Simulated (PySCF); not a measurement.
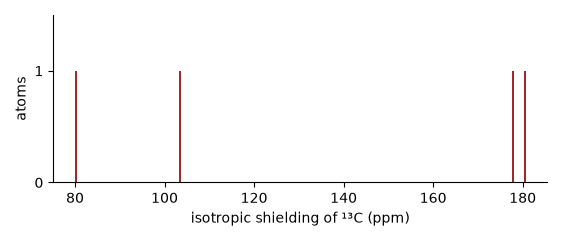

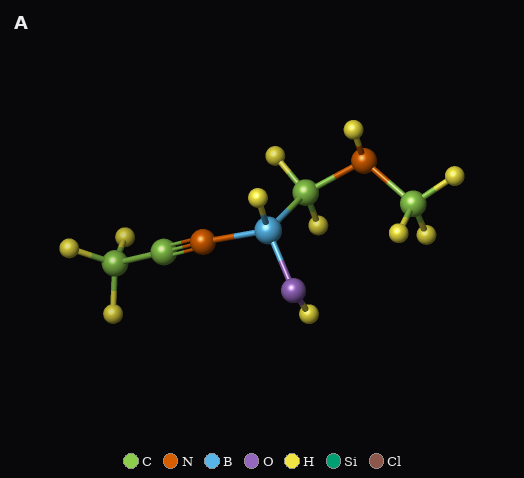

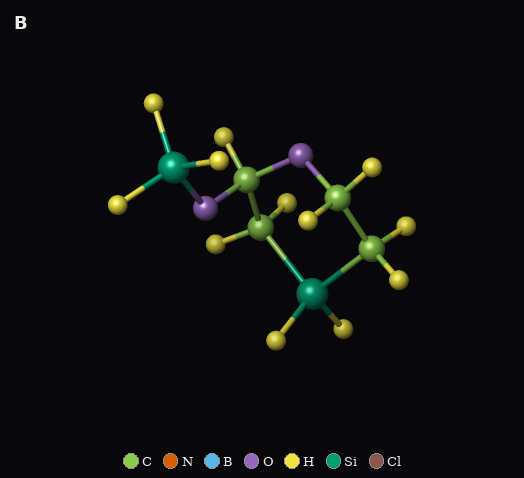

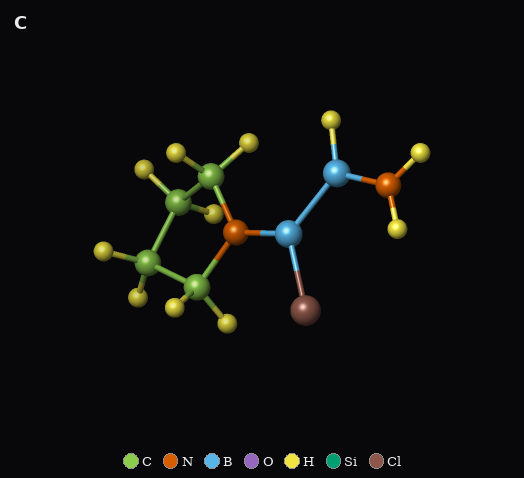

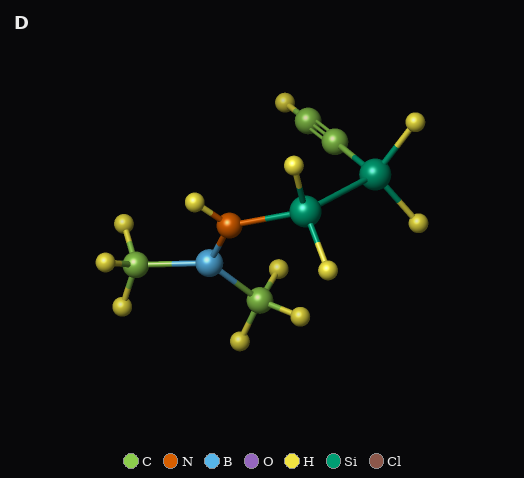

The sticks are computed shieldings of one of the molecules, for one fixed geometry (GFN2-xTB) with near-equal lines merged to their mean. Low shielding means a high chemical shift. Method: GIAO PBE0/pcSseg-1 NMR shielding, non-relativistic, gas phase (PySCF 2.14.0).

Match the spectrum to a structure.

Answer. D, `C#C[SiH2][SiH2]NB(C)C`. Its 4 C atoms give lines at 80.1, 103.4, 177.8, 180.4 ppm.

The geometry is semi-empirical. Around B, Si such bond lengths and angles can be off by a tenth of an ångström or more and by several degrees, and values that hang on the shape move with them.

Timing: 4 timed runs behind this (PBE0/pcSseg-1 NMR shielding; inputs of 19 to 20 atoms) took 57 to 84 s of wall time each, on one thread of Arm Neoverse N1. The hosts were shared with other jobs, which can slow a run.
